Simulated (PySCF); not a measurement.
# Single-point calculation, with input and output: SiHSClF

The run: single-point calculation of SiHSClF, multiplicity 2. Method and program: NEVPT2/6-31G*, ROHF (PySCF 2.14.0).

The geometry comes from this level: PBE0-D4/def2-TZVP.

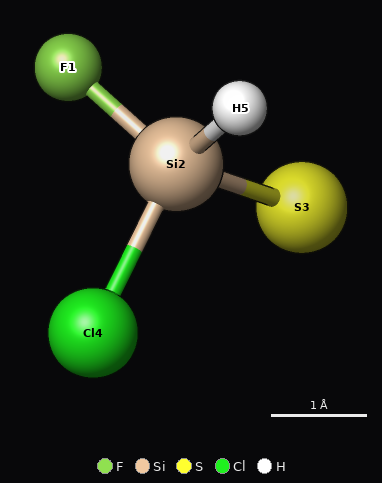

The input geometry (ball-and-stick view, seen at a tilt; atoms are numbered from 1 in the order of the input). Bond lengths as drawn: Cl–Si 2.04 Å, F–Si 1.59 Å, H–Si 1.47 Å and S–Si 2.10 Å.

The input (run.py)
```python
# F[SiH]([S])Cl
import numpy
from pyscf import gto, scf, mp, mcscf, mrpt

mol = gto.M(
    atom='geometry.xyz',
    max_memory=1860,
    verbose=3,
    spin=1,
    basis='6-31g*',
)

myscf = scf.ROHF(mol)
myscf.conv_tol = 1e-10
myscf.kernel()
if not myscf.converged:
    myscf = myscf.newton().run(myscf.mo_coeff, myscf.mo_occ)

pt = mp.MP2(scf.addons.convert_to_uhf(myscf)).run()
noons, natorbs = mcscf.addons.make_natural_orbitals(pt)
print('natural occupations', numpy.round(noons[:40], 4))
cas = mcscf.CASSCF(myscf, 7, 7)
cas.fix_spin_(ss=0.75)
cas.natorb = True
cas.kernel(natorbs)
e_pt2 = mrpt.NEVPT(cas).kernel()
e_tot = cas.e_tot + e_pt2
print('Final energy', e_tot)
```

File geometry.xyz
```
5

F      0.063800    -0.754400     1.465300
Si     0.139200    -0.051800     0.044900
S     -0.590500     1.918200     0.079800
Cl    -1.102000    -1.040800    -1.230100
H      1.539400    -0.144800    -0.401400
```

Command:
```bash
OMP_NUM_THREADS=1 python run.py
```

The program's output
```
converged SCF energy = -1246.04562676586
E(UMP2) = -1246.53822322199  E_corr = -0.492596456130815
E(SCS-UMP2) = -1246.52295942172  E_corr = -0.47733265586065
natural occupations [2.     2.     2.     1.9999 1.9999 1.9999 1.9999 1.9998 1.9998 1.9998
 1.9998 1.9998 1.9997 1.9996 1.9996 1.9996 1.9905 1.988  1.983  1.9801
 1.9737 1.9734 1.9714 1.9702 1.9698 1.969  1.9651 1.9623 0.994  0.0307
 0.025  0.0231 0.0217 0.0164 0.0144 0.0133 0.0115 0.0103 0.0102 0.0102]
CASSCF energy = -1246.08223549721
CASCI E = -1246.08223549721  E(CI) = -9.95593179045341  S^2 = 0.7500000
Sr    (-1)',   E = -0.01649095079017
Si    (+1)',   E = -0.00191924791711
Sijrs (0)  ,   E = -0.27530642840824
Sijr  (+1) ,   E = -0.02310072291789
Srsi  (-1) ,   E = -0.05702376614229
Srs   (-2) ,   E = -0.03096621573313
Sij   (+2) ,   E = -0.00256331459663
Sir   (0)' ,   E = -0.04807285836897
Nevpt2 Energy = -0.455443504874436
Final energy -1246.5376790020885
```

Key numbers

```tsv
quantity	value
outcome	converged
total energy	−1246.537679 hartree
SCF energy	−1246.045627 hartree
correlation energy	−0.492052 hartree
basis functions	70
⟨S²⟩	0.750
hardware	1 thread of Arm Neoverse V1, 24 GiB of memory available, shared host
wall time	17 s
peak memory	0.23 GiB
```
